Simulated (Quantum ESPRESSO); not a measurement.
# MoSi₂N₄, 1 layer: electron bands

MoSi₂N₄, 1 layer, a = 2.901 Å in the plane. The plot shows bands computed with PBE in Quantum ESPRESSO. Dots are the computed points. Zero is the top of the valence band.

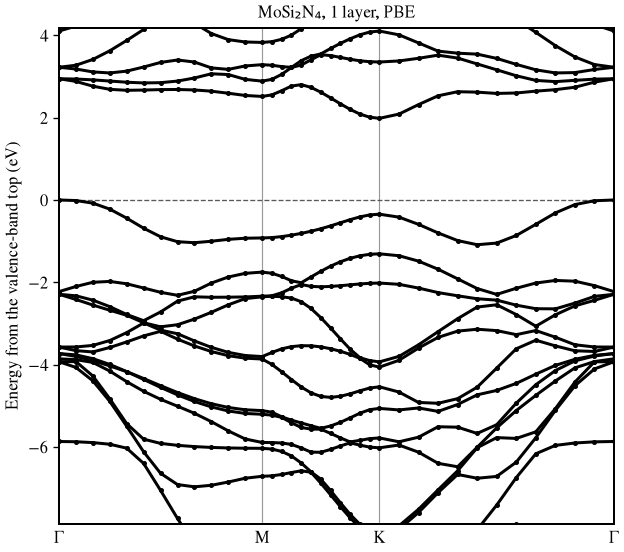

Along this path the valence-band top lies at Γ and the conduction-band bottom at K. The gap between them is 1.98 eV and indirect; the smallest vertical gap is 2.33 eV, at K. The uppermost valence band stands alone and spans 1.1 eV. Gaps from PBE tend to fall short of measured ones, often by a third or more. Spin–orbit coupling isn't included.

| point | highest filled (eV) | lowest empty (eV) | difference (eV) |
| --- | --- | --- | --- |
| Γ | 0.00 | 2.95 | 2.95 |
| M | −0.92 | 2.52 | 3.44 |
| K | −0.35 | 1.98 | 2.33 |

Wall times in the study that this comes from, which may hold more runs than are used here (Quantum ESPRESSO's pw.x, PBE, Si2MoN4, 7 atoms, cutoff 40 Ry), all on 4 MPI ranks of AMD EPYC 9R14 (Zen 4), shared host:

| run | k-mesh | wall time |
| --- | --- | --- |
| SCF | 12×12×1 | 12 s |
| bands at fixed density | – | 12 s |

Each time is that of one step. Some steps read the files of earlier runs, which need not all be listed here.

[This study's Quantum ESPRESSO runs used version 7.5.]
